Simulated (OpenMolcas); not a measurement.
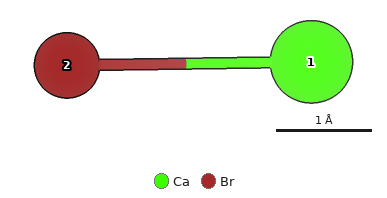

*The structure (ball-and-stick view, seen at a tilt; atoms are numbered from 1 in the order of the input). Sticks mark near contacts.*

Bond lengths as drawn: Br–Ca 2.63 Å.

**Run report: CaBr, single-point calculation**

System: CaBr, multiplicity 2, SMILES [Ca][Br].
Method: HF/STO-3G, UHF (OpenMolcas 26.06).

The geometry comes from this level: GFN2-xTB.

The program's output:
```
--- Start Module: gateway ---

                                              &GATEWAY

                       available to each process: 1.9 GB of memory, 1 thread

++    Symmetry information:
      ---------------------

                    Character Table for C1

                             E
                    a        1  x, y, xy, Rz, z, xz, Ry, yz, Rx, I
--

++    Basis set information:
      ----------------------

      Basis set label: CA.STO-3G.........

      Electronic valence basis set:
      ------------------
      Associated Effective Charge  20.000000 au
      Associated Actual Charge     20.000000 au
      Nuclear Model: Point charge

      Shell  nPrim  nBasis  Cartesian Spherical Contaminant
         s      12       4        X
         p       9       3        X

      Basis set label: BR.STO-3G.........

      Electronic valence basis set:
      ------------------
      Associated Effective Charge  35.000000 au
      Associated Actual Charge     35.000000 au
      Nuclear Model: Point charge

      Shell  nPrim  nBasis  Cartesian Spherical Contaminant
         s      12       4        X
         p       9       3        X
         d       3       1                 X
--

++    Molecular structure info:
      -------------------------

                    ************************************************
                    **** Cartesian Coordinates / bohr, angstrom ****
                    ************************************************

     Center  Label                x              y              z                     x              y              z
        1      CA1              0.000000       0.000000       0.000000              0.000000       0.000000       0.000000
        2      BR2              0.000000       0.000000       4.975101              0.000000       0.000000       2.632710
--

            Nuclear Potential Energy            140.70066486 au

--- Stop Module: gateway /rc=_RC_ALL_IS_WELL_ ---

--- Start Module: seward ---

                                              &SEWARD

                       available to each process: 1.9 GB of memory, 1 thread

               SEWARD will generate:
                  Multipole Moment integrals up to order  2
                  Kinetic Energy integrals
                  Nuclear Attraction integrals (point charge)
                  One-Electron Hamiltonian integrals
                  Velocity integrals
                  Orbital angular momentum around (  0.0000   0.0000   3.3027 )
                  Velocity quadrupole around (  0.0000   0.0000   3.3027 )
                  Two-Electron Repulsion integrals

                   Integrals are discarded if absolute value <: 1.00E-14
                   Integral cutoff threshold is set to       <: 1.00E-16

            Nuclear Potential Energy            140.70066486 au

      Basis set specifications :
      Symmetry species         a
      Basis functions           31

--- Stop Module: seward /rc=_RC_ALL_IS_WELL_ ---

--- Start Module: scf ---

                                                &SCF

                       available to each process: 1.9 GB of memory, 1 thread

++    Input section:
      --------------

      Header of the integral files:

      Cartesian coordinates in angstrom:
      -----------------------------------------------------
      No.  Label        X            Y            Z
      -----------------------------------------------------
       1   CA1        0.00000000   0.00000000   0.00000000
       2   BR2        0.00000000   0.00000000   2.63271000
      -----------------------------------------------------
      Nuclear repulsion energy =  140.70066486
--

++    Orbital specifications:
      -----------------------

      Symmetry species               1
                                     a
      Frozen orbitals                0
      Occupied orbitals alpha       28
      Occupied orbitals beta        27
      Secondary orbitals alpha       3
      Secondary orbitals beta        4
      Deleted orbitals               0
      Total number of orbitals      31
      Number of basis functions     31
--

      Molecular charge                           0.000

++    Optimization specifications:
      ----------------------------

      SCF Algorithm: Conventional USCF
      D(i)-D(i-1) density differences are used
      Number of density matrices in core                 5
      Maximum number of NDDO SCF iterations            400
      Maximum number of HF SCF iterations              400
      Threshold for SCF energy change             1.00E-09
      Threshold for density matrix                1.00E-04
      Threshold for Fock matrix                   1.50E-04
      Threshold for linear dependence             1.00E-09
      Threshold at which DIIS is turned on        1.50E-01
      Maximum depth in the DIIS procedure                5
      Maximum depth in the BFGS Hessian update          30
      Threshold at which QNR/C2DIIS is turned on  7.50E-02
      Threshold for Norm(delta) (QNR/C2DIIS)      1.00E-03
      All orbitals punched on: UHFORB
--

      Input vectors read from INPORB
      Orbital file label: *Guess orbitals

++ Convergence information
                               UHF SCF        iterations: Energy and convergence statistics

Iter     Tot. SCF        One-elec.       Two-elec.     Energy      Max Dij or  Max Fij      DNorm      TNorm      AccCon     Time
         Energy          Energy          Energy        Change      Delta Norm                                                in Sec.

 The total and one-electron energies are shifted by a value of      3000. a.u.

   1  -214.555246300 -1774.044216206  1418.788305047   0.00E+00    5.64E-01*   2.38E-01*    1.34E+01   3.21E+02   None         0.
   2  -214.690570963 -1768.460052936  1413.068817114  -1.35E-01*   1.54E-01*   2.85E-02*    2.21E+00   3.20E+02   EDIIS        0.
   3  -214.696365755 -1767.577236375  1412.180205761  -5.79E-03*   5.55E-02*   1.35E-02*    4.33E-01   3.20E+02   EDIIS        0.
   4  -214.697235281 -1767.523809009  1412.125908869  -8.70E-04*   5.93E-03*   1.07E-02*    1.60E-01   3.20E+02   c2DIIS       0.
   5  -214.697447332 -1767.480438402  1412.082326212  -2.12E-04*   3.98E-03*   4.87E-04*    1.72E-02   3.20E+02   QNRc2DIIS    0.
   6  -214.697449882 -1767.480054886  1412.081940145  -2.55E-06*   5.30E-03*   2.95E-04*    6.87E-03   3.20E+02   QNRc2DIIS    0.
   7  -214.697451179 -1767.475733771  1412.077617733  -1.30E-06*   4.74E-04    1.02E-04     9.14E-03   3.20E+02   QNRc2DIIS    0.
   8  -214.697451221 -1767.475080845  1412.076964765  -4.19E-08*   6.90E-04    6.99E-05     9.13E-04   3.20E+02   QNRc2DIIS    0.
   9  -214.697451252 -1767.474379868  1412.076263757  -3.10E-08*   4.32E-05    4.81E-06     1.41E-03   3.20E+02   QNRc2DIIS    0.
  10  -214.697451252 -1767.474423730  1412.076307619  -1.48E-10    5.68E-06    7.09E-07     9.21E-05   3.20E+02   QNRc2DIIS    0.

       Convergence after  10 Iterations
--

 *****************************************************************************************************************************
 *                                             SCF/KS-DFT Program, Final results                                             *
 *                                                       Final Results                                                       *
 *****************************************************************************************************************************

::    Total SCF energy                              -3214.6974512522
      One-electron energy                           -4767.4744237301
      Two-electron energy                            1412.0763076189
      Nuclear repulsion energy                        140.7006648589
      Kinetic energy (interpolated)                  3215.6788018805
      Virial theorem                                    0.9996948232
      Total spin, S(S+1)                                0.7535976809
      Total spin, S                                     0.5017972254
      Max non-diagonal density matrix element           0.0000032263
      Max non-diagonal Fock matrix element              0.0000003664

      All orbitals with orbital energies smaller than  E(LUMO)+0.5 are printed

++    Molecular orbitals:
      -------------------

      Title: UHF orbitals (alpha)

      Molecular orbitals for symmetry species 1: a

          Orbital            1         2         3         4         5         6         7         8         9        10
          Energy         -484.3294 -147.5586  -63.0599  -57.6092  -57.6077  -57.6077  -16.4190  -13.3417  -13.3412  -13.3412
          Occ. No.          1.0000    1.0000    1.0000    1.0000    1.0000    1.0000    1.0000    1.0000    1.0000    1.0000

          Orbital           11        12        13        14        15        16        17        18        19        20
          Energy           -9.0158   -6.7645   -6.7570   -6.7570   -2.1593   -2.1182   -2.1161   -2.1161   -2.1101   -2.1101
          Occ. No.          1.0000    1.0000    1.0000    1.0000    1.0000    1.0000    1.0000    1.0000    1.0000    1.0000

          Orbital           21        22        23        24        25        26        27        28        29        30
          Energy           -1.2744   -1.2701   -1.2701   -0.7655   -0.2972   -0.2508   -0.2508   -0.1777    0.1753    0.1753
          Occ. No.          1.0000    1.0000    1.0000    1.0000    1.0000    1.0000    1.0000    1.0000    0.0000    0.0000

          Orbital           31
          Energy            0.3232
          Occ. No.          0.0000

--

      All orbitals with orbital energies smaller than  E(LUMO)+0.5 are printed

++    Molecular orbitals:
      -------------------

      Title: UHF orbitals (beta)

      Molecular orbitals for symmetry species 1: a

          Orbital            1         2         3         4         5         6         7         8         9        10
          Energy         -484.3291 -147.5556  -63.0597  -57.6082  -57.6077  -57.6077  -16.4142  -13.3398  -13.3398  -13.3376
          Occ. No.          1.0000    1.0000    1.0000    1.0000    1.0000    1.0000    1.0000    1.0000    1.0000    1.0000

          Orbital           11        12        13        14        15        16        17        18        19        20
          Energy           -9.0150   -6.7615   -6.7569   -6.7569   -2.1484   -2.1173   -2.1154   -2.1154   -2.1101   -2.1101
          Occ. No.          1.0000    1.0000    1.0000    1.0000    1.0000    1.0000    1.0000    1.0000    1.0000    1.0000

          Orbital           21        22        23        24        25        26        27        28        29        30
          Energy           -1.2653   -1.2653   -1.2617   -0.7566   -0.2692   -0.2503   -0.2503    0.1068    0.2222    0.2222
          Occ. No.          1.0000    1.0000    1.0000    1.0000    1.0000    1.0000    1.0000    0.0000    0.0000    0.0000

          Orbital           31
          Energy            0.3655
          Occ. No.          0.0000

--

++    Molecular charges:
      ------------------

      Mulliken charges per centre and basis function type
      ---------------------------------------------------

                            CA1                     BR2
                     alpha        beta       alpha        beta
      1s           1.0000      1.0000      1.0000      1.0000
      2s           0.9997      0.9986      0.9999      0.9999
      2px          0.9983      0.9983      1.0000      1.0000
      2pz          0.9988      0.9984      0.9999      0.9999
      2py          0.9983      0.9983      1.0000      1.0000
      3s           1.0005      1.0005      0.9862      0.9845
      3px          0.9496      0.9535      0.9535      0.9640
      3pz          0.9703      0.9595      0.8396      0.7375
      3py          0.9496      0.9535      0.9535      0.9640
      4s           0.8666      0.1939      0.9999      0.9998
      3d2+         0.0000      0.0000      1.0000      1.0000
      3d1+         0.0000      0.0000      1.0000      1.0000
      3d0          0.0000      0.0000      0.9998      0.9998
      3d1-         0.0000      0.0000      1.0000      1.0000
      3d2-         0.0000      0.0000      1.0000      1.0000
      4px          0.0000      0.0000      0.9993      0.9994
      4pz          0.0000      0.0000      0.9971      0.9957
      4py          0.0000      0.0000      0.9993      0.9994
      *px          0.0994      0.0849      0.0000      0.0000
      *pz          0.3417      0.1322      0.0000      0.0000
      *py          0.0994      0.0849      0.0000      0.0000
      Total       10.2720      9.3562     17.7280     17.6438
      Total             19.6282                 35.3718

      Charge            0.3718                 -0.3718

      Total electronic charge=   55.000000

      Total            charge=   -0.000000
--

++    Molecular orbitals:
      -------------------

      Title: Natural orbitals

      Molecular orbitals for symmetry species 1: a

          Orbital            1         2         3         4         5         6         7         8         9        10
          Energy         -484.3292 -147.5571  -63.0598  -57.6087  -57.6077  -57.6077  -16.4166  -13.3396  -13.3405  -13.3405
          Occ. No.          2.0000    2.0000    2.0000    2.0000    2.0000    2.0000    2.0000    2.0000    2.0000    2.0000

          Orbital           11        12        13        14        15        16        17        18        19        20
          Energy           -9.0154   -6.7630   -6.7569   -6.7569   -2.1526   -2.1177   -2.1157   -2.1157   -2.1101   -2.1101
          Occ. No.          2.0000    2.0000    2.0000    2.0000    2.0000    2.0000    2.0000    2.0000    2.0000    2.0000

          Orbital           21        22        23        24        25        26        27        28        29        30
          Energy           -1.2610   -1.1874   -1.1874   -0.7503   -0.3309   -0.3309   -0.3009   -0.0338    0.3414    0.1987
          Occ. No.          2.0000    2.0000    2.0000    2.0000    1.9996    1.9996    1.9990    1.0000    0.0010    0.0004

          Orbital           31
          Energy            0.1987
          Occ. No.          0.0004

--

++    Molecular properties:
      ---------------------

      Charge (e):
                      =   -0.0000
      Dipole Moment (debye):
      Origin of the operator (angstrom)=    0.0000    0.0000    1.7477
                   X=  2.5390E-15               Y= -9.6252E-16               Z= -4.2853E+00           Total=  4.2853E+00
      Quadrupole Moment (debye*angstrom):
      Origin of the operator (angstrom)=    0.0000    0.0000    1.7477
                  XX= -3.2264E+01              XY=  2.1018E-15              XZ= -9.6124E-15              YY= -3.2264E+01
                  YZ=  4.8821E-15              ZZ= -3.4701E+01
      In traceless form (debye*angstrom)
                  XX=  1.2189E+00              XY=  3.1527E-15              XZ= -1.4419E-14              YY=  1.2189E+00
                  YZ=  7.3232E-15              ZZ= -2.4378E+00
--

--- Stop Module: scf /rc=_RC_ALL_IS_WELL_ ---

.##################.
.# Happy landing! #.
.##################.

    Timing: Wall=1.92 User=1.35 System=0.54
```

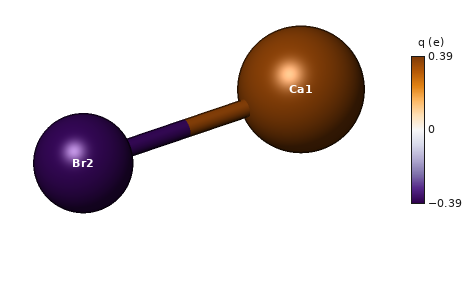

*Mulliken charges, as the colour of each atom (ball-and-stick view, seen at an oblique angle; atoms are numbered from 1 in the order of the input).*

By element: Ca +0.37 and Br −0.37 e.

This output came from the following input.

The input:
```
&GATEWAY
COORD
2
angstrom
Ca       0.000000       0.000000       0.000000
Br       0.000000       0.000000       2.632710
BASIS = STO-3G
GROUP = NoSym
&SEWARD
&SCF
UHF
SPIN = 2
PRORBITALS = 1 1
```

Run as:
```bash
export MOLCAS_MEM=1860
pymolcas step1.inp > step1.log
```

Summary:

| quantity | value |
| --- | --- |
| outcome | converged |
| total energy | −3214.697451 hartree |
| basis functions | 31 |
| ⟨S²⟩ | 0.754 |
| dipole moment | 4.29 debye |
| hardware | 1 thread of AMD EPYC (Zen 3), 24 GiB of memory available, shared host |
| wall time | 2.1 s |
| peak memory | 0.37 GiB |
